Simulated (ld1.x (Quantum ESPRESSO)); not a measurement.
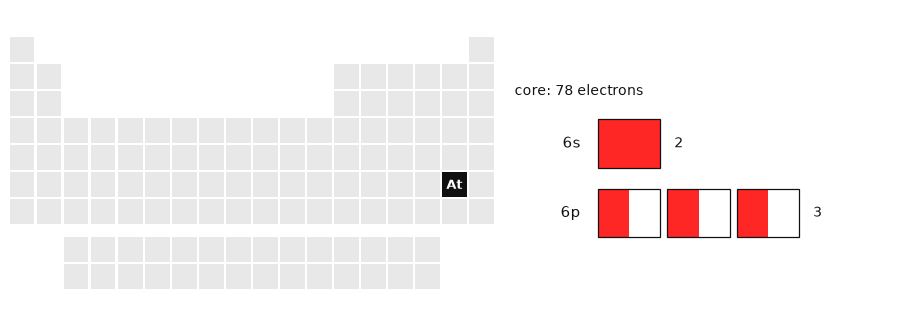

Left, the place of astatine in the periodic table; right, the valence shells of the reference configuration: a box for each of the 2l + 1 orbitals, shaded by the share of the shell that is filled, with the electron count at the right.

# Pseudopotential generation: At (part 1 of 2)

System: astatine (At, Z = 85), core [Xe] 4f14 5d10, reference valence 6s2 6p3 (an ion of charge +2), valence charge 7.
Method: TM potential, PBE, scalar-relativistic, made with ld1.x (Quantum ESPRESSO) 7.5.

Input file:
```
 &input
   title='At', zed=85., rel=1, dft='PBE', iswitch=3,
   config='[Xe] 4f14 5d10 6s2 6p3 6d-2',
   nld=3, rlderiv=1.95, eminld=-5.0, emaxld=5.0, deld=0.02
 /
 &inputp
   pseudotype=2, tm=.true., lloc=2,
   nlcc=.false.,
   file_pseudopw='At.UPF', file_wfcaegen='ae.wfc', file_wfcncgen='nc.wfc', file_beta='beta', file_chi='chi'
 /
3
6S  1  0   2.00   0.00  1.80  1.80  0.0
6P  2  1   3.00   0.00  1.55  1.55  0.0
6D  3  2  -2.00   0.05  1.60  1.60  0.0
 &test
   configts(1)='6s2 6p3'
 /
```

Input of the test run:
```
 &input
   title='At', zed=85., rel=1, dft='PBE', iswitch=2,
   config='[Xe] 4f14 5d10 6s2 6p3 6d-2'
 /
 &test
   file_pseudo='At.UPF', nconf=8,
   configts(1)='6s2 6p3',
   configts(2)='6s2 6p5',
   configts(3)='6s2 6p4',
   configts(4)='6s2 6p2',
   configts(5)='6s2 6p5.3',
   configts(6)='6s2 6p4.5',
   configts(7)='6s1 6p6',
   configts(8)='6s1 6p5'
 /
```

Command:
```bash
ld1.x < At.in > At.out
```

Log:
```
     Program LD1 v.7.5
     --------------------------- All-electron run ----------------------------

     At
     scalar relativistic calculation

     atomic number is 85.00
     dft =PBE   lsd =0 sic =0 latt =0  beta=0.20 tr2=1.0E-14
     Exchange-correlation= PBE
                           (   1   4   3   4   0   0   0)
     mesh =1285 r(mesh) = 100.21809 a.u. xmin = -7.00 dx = 0.01250
     1 Ry =  13.60569312 eV, c = 137.03599908

     n l     nl                  e(Ry)          e(Ha)          e(eV)
     1 0     1S 1( 2.00)     -7053.2395     -3526.6198    -95964.2126
     2 0     2S 1( 2.00)     -1279.8187      -639.9093    -17412.8204
     2 1     2P 1( 6.00)     -1088.2784      -544.1392    -14806.7825
     3 0     3S 1( 2.00)      -313.3308      -156.6654     -4263.0828
     3 1     3P 1( 6.00)      -259.0111      -129.5056     -3524.0260
     4 0     4S 1( 2.00)       -74.8810       -37.4405     -1018.8079
     4 1     4P 1( 6.00)       -57.0986       -28.5493      -776.8656
     3 2     3D 1(10.00)      -206.2555      -103.1277     -2806.2485
     5 0     5S 1( 2.00)       -15.1176        -7.5588      -205.6849
     5 1     5P 1( 6.00)        -9.9934        -4.9967      -135.9667
     4 2     4D 1(10.00)       -37.3324       -18.6662      -507.9326
     4 3     4F 1(14.00)       -15.7090        -7.8545      -213.7319
     5 2     5D 1(10.00)        -4.3109        -2.1554       -58.6527
     6 0     6S 1( 2.00)        -2.7370        -1.3685       -37.2390
     6 1     6P 1( 3.00)        -1.6958        -0.8479       -23.0725

     final scf error:  1.7E-15 reached in  26 iterations

     Etot =  -45733.715499 Ry,  -22866.857750 Ha, -622238.898458 eV

     Ekin =   52286.435652 Ry,   26143.217826 Ha,  711393.197977 eV
     Encl = -114518.016996 Ry,  -57259.008498 Ha,-1558096.996296 eV
     Eh   =   17318.946888 Ry,    8659.473444 Ha,  235636.276570 eV
     Exc  =    -821.081044 Ry,    -410.540522 Ha,  -11171.376709 eV

     normalization and overlap integrals

     s(1S/1S) =  1.000000  <r> =   0.0153  <r2> =    0.0003  r(max) =   0.0093
     s(2S/2S) =  1.000000  <r> =   0.0643  <r2> =    0.0049  r(max) =   0.0541
     s(2P/2P) =  1.000000  <r> =   0.0588  <r2> =    0.0042  r(max) =   0.0454
     s(3S/3S) =  1.000000  <r> =   0.1659  <r2> =    0.0315  r(max) =   0.1526
     s(3P/3P) =  1.000000  <r> =   0.1685  <r2> =    0.0329  r(max) =   0.1545
     s(4S/4S) =  1.000000  <r> =   0.3632  <r2> =    0.1488  r(max) =   0.3438
     s(4P/4P) =  1.000000  <r> =   0.3884  <r2> =    0.1713  r(max) =   0.3614
     s(3D/3D) =  1.000000  <r> =   0.1528  <r2> =    0.0273  r(max) =   0.1249
     s(5S/5S) =  1.000000  <r> =   0.7884  <r2> =    0.6954  r(max) =   0.7370
     s(5P/5P) =  1.000000  <r> =   0.8947  <r2> =    0.9003  r(max) =   0.8248
     s(4D/4D) =  1.000000  <r> =   0.4064  <r2> =    0.1903  r(max) =   0.3706
     s(4F/4F) =  1.000000  <r> =   0.4177  <r2> =    0.2071  r(max) =   0.3270
     s(5D/5D) =  1.000000  <r> =   1.1176  <r2> =    1.4315  r(max) =   0.9703
     s(6S/6S) =  1.000000  <r> =   1.8842  <r2> =    3.9733  r(max) =   1.6818
     s(6P/6P) =  1.000000  <r> =   2.3553  <r2> =    6.2361  r(max) =   2.0800

     ------------------------ End of All-electron run ------------------------

     --------------------- Generating NC pseudopotential ---------------------

      Generating local pot.: lloc=2, matching radius rcloc =   1.6000

      Wfc   6S  rcut= 1.790  Using Troullier-Martins method

      Wfc   6P  rcut= 1.541  Using Troullier-Martins method

     ------------------- End of pseudopotential generation -------------------

     --------------------------- All-electron run ----------------------------

     At
     scalar relativistic calculation

     atomic number is 85.00
     dft =PBE   lsd =0 sic =0 latt =0  beta=0.20 tr2=1.0E-14
     Exchange-correlation= PBE
                           (   1   4   3   4   0   0   0)
     mesh =1285 r(mesh) = 100.21809 a.u. xmin = -7.00 dx = 0.01250
     1 Ry =  13.60569312 eV, c = 137.03599908

     n l     nl                  e(Ry)          e(Ha)          e(eV)
     1 0     1S 1( 2.00)     -7053.2395     -3526.6198    -95964.2126
     2 0     2S 1( 2.00)     -1279.8187      -639.9093    -17412.8204
     2 1     2P 1( 6.00)     -1088.2784      -544.1392    -14806.7825
     3 0     3S 1( 2.00)      -313.3308      -156.6654     -4263.0828
     3 1     3P 1( 6.00)      -259.0111      -129.5056     -3524.0260
     4 0     4S 1( 2.00)       -74.8810       -37.4405     -1018.8079
     4 1     4P 1( 6.00)       -57.0986       -28.5493      -776.8656
     3 2     3D 1(10.00)      -206.2555      -103.1277     -2806.2485
     5 0     5S 1( 2.00)       -15.1176        -7.5588      -205.6849
     5 1     5P 1( 6.00)        -9.9934        -4.9967      -135.9667
     4 2     4D 1(10.00)       -37.3324       -18.6662      -507.9326
     4 3     4F 1(14.00)       -15.7090        -7.8545      -213.7319
     5 2     5D 1(10.00)        -4.3109        -2.1554       -58.6527
     6 0     6S 1( 2.00)        -2.7370        -1.3685       -37.2390
     6 1     6P 1( 3.00)        -1.6958        -0.8479       -23.0725

     final scf error:  1.7E-15 reached in  26 iterations

     Etot =  -45733.715499 Ry,  -22866.857750 Ha, -622238.898458 eV

     Ekin =   52286.435652 Ry,   26143.217826 Ha,  711393.197977 eV
     Encl = -114518.016996 Ry,  -57259.008498 Ha,-1558096.996296 eV
     Eh   =   17318.946888 Ry,    8659.473444 Ha,  235636.276570 eV
     Exc  =    -821.081044 Ry,    -410.540522 Ha,  -11171.376709 eV

     normalization and overlap integrals

     s(1S/1S) =  1.000000  <r> =   0.0153  <r2> =    0.0003  r(max) =   0.0093
     s(2S/2S) =  1.000000  <r> =   0.0643  <r2> =    0.0049  r(max) =   0.0541
     s(2P/2P) =  1.000000  <r> =   0.0588  <r2> =    0.0042  r(max) =   0.0454
     s(3S/3S) =  1.000000  <r> =   0.1659  <r2> =    0.0315  r(max) =   0.1526
     s(3P/3P) =  1.000000  <r> =   0.1685  <r2> =    0.0329  r(max) =   0.1545
     s(4S/4S) =  1.000000  <r> =   0.3632  <r2> =    0.1488  r(max) =   0.3438
     s(4P/4P) =  1.000000  <r> =   0.3884  <r2> =    0.1713  r(max) =   0.3614
     s(3D/3D) =  1.000000  <r> =   0.1528  <r2> =    0.0273  r(max) =   0.1249
     s(5S/5S) =  1.000000  <r> =   0.7884  <r2> =    0.6954  r(max) =   0.7370
     s(5P/5P) =  1.000000  <r> =   0.8947  <r2> =    0.9003  r(max) =   0.8248
     s(4D/4D) =  1.000000  <r> =   0.4064  <r2> =    0.1903  r(max) =   0.3706
     s(4F/4F) =  1.000000  <r> =   0.4177  <r2> =    0.2071  r(max) =   0.3270
     s(5D/5D) =  1.000000  <r> =   1.1176  <r2> =    1.4315  r(max) =   0.9703
     s(6S/6S) =  1.000000  <r> =   1.8842  <r2> =    3.9733  r(max) =   1.6818
     s(6P/6P) =  1.000000  <r> =   2.3553  <r2> =    6.2361  r(max) =   2.0800

     ------------------------ End of All-electron run ------------------------

     Computing logarithmic derivative in   1.94181
     Computing logarithmic derivative in   1.94181
     Computing the partial wave expansion
     R is outside the sphere for l=    0 j= 0.00
     R is outside the sphere for l=    1 j= 0.00
       no projector for channel:   2

     ---------------------- Testing the pseudopotential ----------------------

     At
     scalar relativistic calculation

     atomic number is 85.00   valence charge is  7.00
     dft =PBE   lsd =0 sic =0 latt =0  beta=0.20 tr2=1.0E-14
     mesh =1285 r(mesh) = 100.21809 xmin = -7.00 dx = 0.01250

     n l     nl             e AE (Ry)        e PS (Ry)    De AE-PS (Ry)
     1 0     6S   1( 2.00)       -2.73701       -2.73703        0.00001
     2 1     6P   1( 3.00)       -1.69580       -1.69577       -0.00002

     eps = 2.7E-15  iter = 13

     Etot =  -45733.715499 Ry,  -22866.857750 Ha, -622238.898458 eV
     Etotps =   -20.040665 Ry,     -10.020332 Ha,    -272.667133 eV

     Ekin =       6.625772 Ry,       3.312886 Ha,      90.148221 eV
     Encl =      -5.320522 Ry,      -2.660261 Ha,     -72.389392 eV
     Ehrt =      10.354963 Ry,       5.177481 Ha,     140.886446 eV
     Ecxc =      -3.022379 Ry,      -1.511189 Ha,     -41.121555 eV
     Epseu=     -28.678499 Ry,     -14.339249 Ha,    -390.190852 eV

     ---------------------- End of pseudopotential test ----------------------
```

Output of the test run (extracts):
```
     ---------------------- Testing the pseudopotential ----------------------

     At
     scalar relativistic calculation

     atomic number is 85.00   valence charge is  7.00
     dft =PBE   lsd =0 sic =0 latt =0  beta=0.20 tr2=1.0E-14
     mesh =1285 r(mesh) = 100.21809 xmin = -7.00 dx = 0.01250

     n l     nl             e AE (Ry)        e PS (Ry)    De AE-PS (Ry)
     1 0     6S   1( 2.00)       -2.73701       -2.73703        0.00001
     2 1     6P   1( 3.00)       -1.69580       -1.69577       -0.00002

     eps = 6.8E-15  iter = 83

     Etot =  -45733.715500 Ry,  -22866.857750 Ha, -622238.898465 eV
     Etotps =   -20.040665 Ry,     -10.020332 Ha,    -272.667133 eV

     Ekin =       6.625772 Ry,       3.312886 Ha,      90.148221 eV
     Encl =      -5.320522 Ry,      -2.660261 Ha,     -72.389392 eV
     Ehrt =      10.354963 Ry,       5.177481 Ha,     140.886446 eV
     Ecxc =      -3.022379 Ry,      -1.511189 Ha,     -41.121555 eV
     Epseu=     -28.678499 Ry,     -14.339249 Ha,    -390.190852 eV

     ---------------------- End of pseudopotential test ----------------------

     ---------------------- Testing the pseudopotential ----------------------

     At
     scalar relativistic calculation

     atomic number is 85.00   valence charge is  7.00
     dft =PBE   lsd =0 sic =0 latt =0  beta=0.20 tr2=1.0E-14
     mesh =1285 r(mesh) = 100.21809 xmin = -7.00 dx = 0.01250

     n l     nl             e AE (Ry)        e PS (Ry)    De AE-PS (Ry)
     1 0     6S   1( 2.00)       -1.42396       -1.42028       -0.00368
     2 1     6P   1( 5.00)       -0.49001       -0.49047        0.00046

     eps = 1.1E-15  iter = 35

     Etot =  -45735.860677 Ry,  -22867.930339 Ha, -622268.085088 eV
     Etotps =   -22.187119 Ry,     -11.093560 Ha,    -301.871133 eV
     dEtot_ae =      -2.145177 Ry
     dEtot_ps =      -2.146454 Ry,   Delta E=       0.001277 Ry

     Ekin =       7.974089 Ry,       3.987044 Ha,     108.493001 eV
     Encl =     -15.461751 Ry,      -7.730875 Ha,    -210.367836 eV
     Ehrt =      18.110786 Ry,       9.055393 Ha,     246.409801 eV
     Ecxc =      -4.162374 Ry,      -2.081187 Ha,     -56.631982 eV
     Epseu=     -28.647869 Ry,     -14.323935 Ha,    -389.774117 eV

     ---------------------- End of pseudopotential test ----------------------

     ---------------------- Testing the pseudopotential ----------------------

     At
     scalar relativistic calculation

     atomic number is 85.00   valence charge is  7.00
     dft =PBE   lsd =0 sic =0 latt =0  beta=0.20 tr2=1.0E-14
     mesh =1285 r(mesh) = 100.21809 xmin = -7.00 dx = 0.01250

     n l     nl             e AE (Ry)        e PS (Ry)    De AE-PS (Ry)
     1 0     6S   1( 2.00)       -2.04817       -2.04559       -0.00258
     2 1     6P   1( 4.00)       -1.06332       -1.06336        0.00004

     eps = 6.3E-15  iter = 31

     Etot =  -45735.090097 Ry,  -22867.545049 Ha, -622257.600817 eV
     Etotps =   -21.415933 Ry,     -10.707966 Ha,    -291.378610 eV
     dEtot_ae =      -1.374597 Ry
     dEtot_ps =      -1.375268 Ry,   Delta E=       0.000671 Ry

     Ekin =       7.460709 Ry,       3.730355 Ha,     101.508123 eV
     Encl =     -10.576899 Ry,      -5.288450 Ha,    -143.906043 eV
     Ehrt =      14.125813 Ry,       7.062906 Ha,     192.191471 eV
     Ecxc =      -3.622789 Ry,      -1.811394 Ha,     -49.290549 eV
     Epseu=     -28.802767 Ry,     -14.401384 Ha,    -391.881613 eV

     ---------------------- End of pseudopotential test ----------------------

     ---------------------- Testing the pseudopotential ----------------------

     At
     scalar relativistic calculation

     atomic number is 85.00   valence charge is  7.00
     dft =PBE   lsd =0 sic =0 latt =0  beta=0.20 tr2=1.0E-14
     mesh =1285 r(mesh) = 100.21809 xmin = -7.00 dx = 0.01250

     n l     nl             e AE (Ry)        e PS (Ry)    De AE-PS (Ry)
     1 0     6S   1( 2.00)       -3.47531       -3.47948        0.00416
     2 1     6P   1( 2.00)       -2.37418       -2.37374       -0.00044

     eps = 8.6E-15  iter = 27

     Etot =  -45731.684975 Ry,  -22865.842487 Ha, -622211.271761 eV
     Etotps =   -18.009218 Ry,      -9.004609 Ha,    -245.027894 eV
     dEtot_ae =       2.030525 Ry
     dEtot_ps =       2.031447 Ry,   Delta E=      -0.000921 Ry

     Ekin =       5.463434 Ry,       2.731717 Ha,      74.333801 eV
     Encl =       0.072180 Ry,       0.036090 Ha,       0.982058 eV
     Ehrt =       6.991727 Ry,       3.495863 Ha,      95.127291 eV
     Ecxc =      -2.390521 Ry,      -1.195261 Ha,     -32.524699 eV
     Epseu=     -28.146037 Ry,     -14.073019 Ha,    -382.946344 eV

     ---------------------- End of pseudopotential test ----------------------

     ---------------------- Testing the pseudopotential ----------------------

     At
     scalar relativistic calculation

     atomic number is 85.00   valence charge is  7.00
     dft =PBE   lsd =0 sic =0 latt =0  beta=0.20 tr2=1.0E-14
     mesh =1285 r(mesh) = 100.21809 xmin = -7.00 dx = 0.01250

     n l     nl             e AE (Ry)        e PS (Ry)    De AE-PS (Ry)
     1 0     6S   1( 2.00)       -1.25310       -1.24929       -0.00381
     2 1     6P   1( 5.30)       -0.33280       -0.33342        0.00062

     eps = 8.6E-15  iter = 34

     Etot =  -45735.983842 Ry,  -22867.991921 Ha, -622269.760839 eV
     Etotps =   -22.310503 Ry,     -11.155252 Ha,    -303.549858 eV
     dEtot_ae =      -2.268343 Ry
     dEtot_ps =      -2.269838 Ry,   Delta E=       0.001496 Ry

     Ekin =       8.066157 Ry,       4.033078 Ha,     109.745653 eV
     Encl =     -16.805440 Ry,      -8.402720 Ha,    -228.649655 eV
     Ehrt =      19.304918 Ry,       9.652459 Ha,     262.656784 eV
     Ecxc =      -4.306420 Ry,      -2.153210 Ha,     -58.591833 eV
     Epseu=     -28.569717 Ry,     -14.284859 Ha,    -388.710807 eV

     ---------------------- End of pseudopotential test ----------------------
```

(Continued in part 2.) Outcome of the run: generated, with a ghost state.

Run time: the calculation behind this took 3.1 s (wall time) on one thread (processor not recorded).
